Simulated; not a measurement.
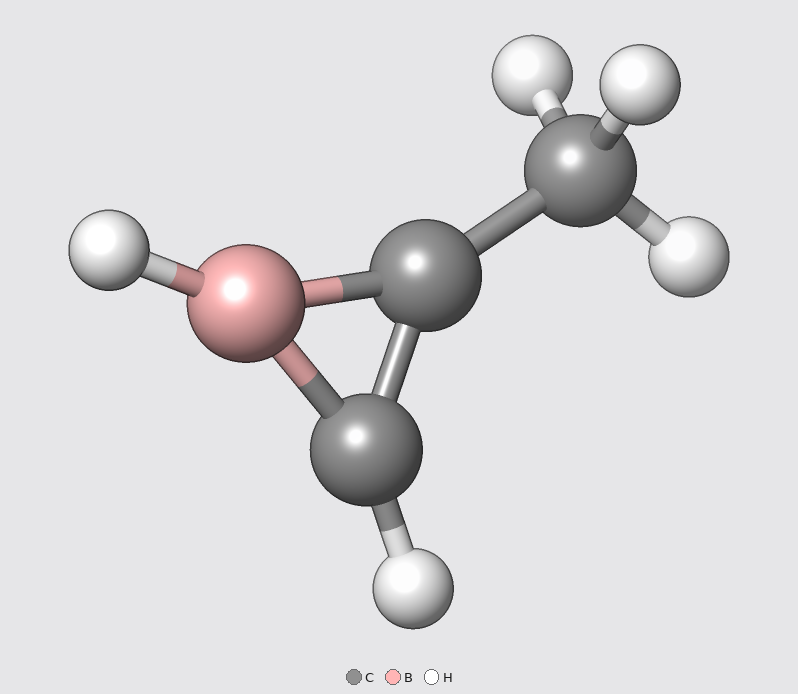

Ball-and-stick drawing of a structure.

Computed geometry: PBE-D4/def2-SVP optimisation. No frequency run is at hand to confirm it as a minimum.

> Count the atoms of each element.

C3H5B, 9 atoms: 3 carbon, 5 hydrogen and 1 boron.

> Count the bonded pairs by element.

4 C–H, 2 C–C, 2 C–B, 1 B–H. Sticks follow a distance rule.

> What is the point group of this geometry?

Cs.

> How many atoms are distinct by symmetry?

8: 1 C, 1 C, 1 C, 1 B, 1 H, 2 H, 1 H, 1 H.

The run behind this (9 atoms in its input) took 12 s of wall time on 2 threads of Arm Neoverse V1. The host was shared, so the time is rough. The program was a development build.
